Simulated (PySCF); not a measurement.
# C$_{3}$H$_{8}$OSSi: spin–spin coupling calculation

System: C$_{3}$H$_{8}$OSSi, SMILES CC(=S)CO[SiH3].
Method: PBE0/pcseg-1 indirect spin-spin coupling, non-relativistic, gas phase (PySCF 2.14.0).

The geometry comes from this level: GFN2-xTB. It belongs to a series of runs on one base structure; here: PBE0/pcseg-1; grid level 4.

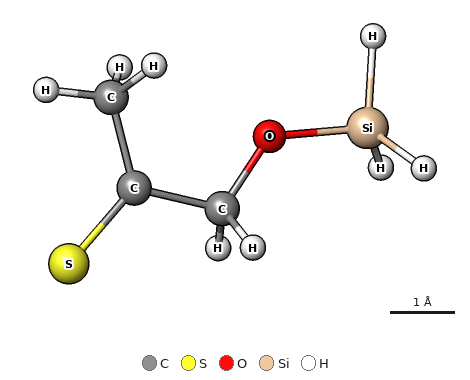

The input geometry (ball-and-stick view, seen at a tilt). Bond lengths as drawn: C–C 1.48 to 1.50 Å, C–H 1.09 to 1.10 Å, C–O 1.39 Å, C–S 1.62 Å, H–Si 1.45 to 1.47 Å and O–Si 1.62 Å.

Results in brief

- outcome: converged
- total energy: −881.475789 hartree
- HOMO: −6.46 eV
- LUMO: −2.02 eV
- dipole moment: 2.68 D
- hardware: 1 CPU thread, shared host
- wall time: 26 s
- peak memory: 0.8 GiB

Settings chosen away from the usual ones: PBE0/pcseg-1; grid level 4.

Input
```
{"job": {"kind": "j", "xc": "PBE0", "basis": "pcseg-1", "grid": 4}, "charge": 0, "multiplicity": 1}
C     -2.020355    -0.009694     0.394947
C     -1.319014    -0.303286    -0.876672
S     -2.097493    -0.720082    -2.238269
C      0.178674    -0.200912    -0.874273
O      0.676348     0.151453     0.373049
Si     2.216818     0.336795     0.853286
H     -1.661134    -0.685438     1.171976
H     -3.095532    -0.111231     0.277860
H     -1.771255     1.000333     0.722813
H      0.596810    -1.165051    -1.197643
H      0.480555     0.537888    -1.630867
H      2.975613    -0.900018     0.649654
H      1.964469     0.658118     2.246864
H      2.874817     1.410652     0.105108
```

The first line tells a small driver script what to run in PySCF; the rest is the geometry in Å.

Command:
```bash
OMP_NUM_THREADS=1 python <driver script> task.json out
```

The program's output
```
coarse grid: 12552 points
cycle   1  E = -881.3416887112  dE =  6.729e-01  |g| = 6.282e-01  |ddm| = 3.788e+00
cycle   2  E = -881.2062352356  dE =  1.355e-01  |g| = 1.023e+00  |ddm| = 1.644e+00
cycle   3  E = -881.4232468659  dE = -2.170e-01  |g| = 1.172e-01  |ddm| = 1.124e+00
cycle   4  E = -881.4259002360  dE = -2.653e-03  |g| = 6.522e-02  |ddm| = 1.970e-01
cycle   5  E = -881.4269599108  dE = -1.060e-03  |g| = 1.751e-02  |ddm| = 1.022e-01
cycle   6  E = -881.4270442135  dE = -8.430e-05  |g| = 2.844e-03  |ddm| = 2.696e-02
cycle   7  E = -881.4270461001  dE = -1.887e-06  |g| = 7.066e-04  |ddm| = 3.502e-03
final grid: 297360 points
cycle   8  E = -881.4757591477  dE = -5.311e-06  |g| = 1.088e-02  |ddm| = 2.705e-02
cycle   9  E = -881.4756868056  dE =  7.234e-05  |g| = 1.968e-02  |ddm| = 3.344e-02
cycle  10  E = -881.4757870147  dE = -1.002e-04  |g| = 2.493e-03  |ddm| = 2.475e-02
cycle  11  E = -881.4757885556  dE = -1.541e-06  |g| = 3.240e-04  |ddm| = 2.853e-03
cycle  12  E = -881.4757885755  dE = -1.984e-08  |g| = 1.029e-04  |ddm| = 4.079e-04
cycle  13  E = -881.4757885778  dE = -2.326e-09  |g| = 1.977e-05  |ddm| = 1.321e-04
cycle  14  E = -881.4757885779  dE = -1.214e-10  |g| = 2.927e-06  |ddm| = 4.068e-05
```

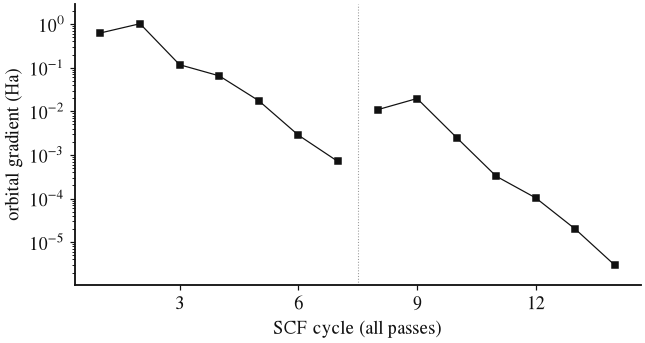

Convergence of the self-consistent field: orbital gradient against the SCF cycle. The dotted line marks the change from a coarse to the final integration grid. The first 7 cycles use a coarse grid, the final grid takes over at cycle 8, and the field converges after 14 cycles in all.

```
converged SCF energy = -881.4757885779

Indirect spin-spin couplings (Hz)
  i      j    bonds     total        FC       PSO       DSO        SD
  0 C    1 C    1     52.242    54.739    -2.756     0.259         -
  0 C    2 S    2     -0.495     1.282    -1.766    -0.011         -
  0 C    3 C    2      3.611     3.707    -0.116     0.020         -
  0 C    4 O    3     -1.037    -1.042     0.047    -0.042         -
  0 C    5 Si   4      0.212     0.216    -0.025     0.036    -0.015
  0 C    6 H    1    134.827   133.205     0.824     0.799         -
  0 C    7 H    1    144.776   143.394     0.630     0.751         -
  0 C    8 H    1    134.788   133.164     0.825     0.798         -
  0 C    9 H    3      1.480     1.527     0.248    -0.295         -
  0 C   10 H    3      1.439     1.482     0.245    -0.288         -
  1 C    2 S    1    -23.450    -4.818   -18.673     0.041         -
  1 C    3 C    1     56.735    58.661    -2.239     0.314         -
  1 C    4 O    2     -7.507    -7.824     0.359    -0.041         -
  1 C    5 Si   3     -5.853    -5.736    -0.085     0.045    -0.077
  1 C    6 H    2    -10.420   -10.401    -0.085     0.065         -
  1 C    7 H    2     -3.426    -2.846    -0.574    -0.006         -
  1 C    8 H    2    -10.388   -10.363    -0.089     0.064         -
  1 C    9 H    2     -7.659    -7.648    -0.148     0.138         -
  1 C   10 H    2     -7.744    -7.746    -0.137     0.138         -
  1 C   12 H    4     -0.249    -0.159     0.072    -0.162         -
  2 S    3 C    2      0.646     1.941    -1.294     0.000         -
  2 S    6 H    3      2.491     3.015    -0.424    -0.099         -
  2 S    7 H    3      0.361     1.203    -0.849     0.008         -
  2 S    8 H    3      2.495     3.022    -0.428    -0.099         -
  2 S    9 H    3      1.744     2.155    -0.408    -0.003         -
  2 S   10 H    3      1.788     2.193    -0.400    -0.005         -
  3 C    4 O    1      7.334     8.256    -0.754    -0.168         -
  3 C    5 Si   2      1.729     1.338     0.401     0.050    -0.061
  3 C    6 H    3      1.488     1.464    -0.032     0.056         -
  3 C    7 H    3      4.449     4.585     0.249    -0.384         -
  3 C    8 H    3      1.488     1.463    -0.034     0.059         -
  3 C    9 H    1    153.661   152.540    -0.045     1.166         -
  3 C   10 H    1    153.684   152.565    -0.044     1.164         -
  3 C   11 H    3      0.236     0.282     0.029    -0.075         -
  3 C   12 H    3      5.853     6.166     0.166    -0.479         -
  3 C   13 H    3      0.045     0.103     0.036    -0.093         -
  4 O    5 Si   1    -12.245    -7.217    -5.278     0.056     0.194
  4 O    6 H    4     -0.600    -0.548     0.173    -0.224         -
  4 O    7 H    4     -2.176    -2.171    -0.141     0.137         -
  4 O    8 H    4     -0.570    -0.517     0.169    -0.222         -
  4 O    9 H    2     -3.035    -2.463    -0.601     0.030         -
  4 O   10 H    2     -3.208    -2.639    -0.598     0.029         -
  4 O   11 H    2     -3.243    -3.358    -0.053     0.169         -
  4 O   12 H    2    -14.606   -14.582    -0.038     0.014         -
  4 O   13 H    2     -3.412    -3.523    -0.059     0.171         -
  5 Si   9 H    3     -0.876    -1.066     0.127     0.080    -0.018
  5 Si  10 H    3     -0.619    -0.811     0.121     0.092    -0.022
  5 Si  11 H    1   -201.132  -201.385     1.158    -0.254    -0.651
  5 Si  12 H    1   -227.779  -228.108     1.295    -0.260    -0.706
  5 Si  13 H    1   -201.793  -202.043     1.157    -0.252    -0.655
  6 H    7 H    2    -11.391   -11.023     2.091    -2.458         -
  6 H    8 H    2    -21.331   -21.207     1.865    -1.988         -
  6 H    9 H    4     -3.107    -3.086     0.334    -0.355         -
  6 H   10 H    4     -3.774    -3.299     1.213    -1.689         -
  6 H   11 H    6     -0.193     0.010     0.102    -0.304         -
  6 H   12 H    6      0.201     0.005    -0.211     0.407         -
  6 H   13 H    6     -0.469     0.049     0.436    -0.955         -
  7 H    8 H    2    -11.352   -10.984     2.092    -2.460         -
  7 H    9 H    4     -0.835    -0.328     1.077    -1.584         -
  7 H   10 H    4     -0.836    -0.334     1.073    -1.575         -
  7 H   11 H    6     -0.326     0.057     0.561    -0.945         -
  7 H   12 H    6     -0.175     0.005     0.480    -0.660         -
  7 H   13 H    6     -0.339     0.051     0.563    -0.953         -
  8 H    9 H    4     -3.688    -3.210     1.217    -1.695         -
  8 H   10 H    4     -3.170    -3.166     0.306    -0.311         -
  8 H   11 H    6     -0.461     0.051     0.445    -0.957         -
  8 H   12 H    6      0.182     0.005    -0.182     0.359         -
  8 H   13 H    6     -0.201     0.010     0.111    -0.322         -
  9 H   10 H    2    -21.681   -21.809     1.509    -1.382         -
  9 H   11 H    4      1.179     0.720    -0.485     0.944         -
  9 H   12 H    4     -1.448    -0.515     0.731    -1.665         -
 10 H   12 H    4     -1.455    -0.522     0.750    -1.683         -
 10 H   13 H    4      1.147     0.746    -0.428     0.829         -
 11 H   12 H    2      4.819     6.750     0.532    -2.463         -
 11 H   13 H    2      9.159    10.662     0.457    -1.960         -
 12 H   13 H    2      5.097     7.013     0.531    -2.446         -
```

Hardware used: one thread of Arm Neoverse V1. The machine was shared with other jobs.
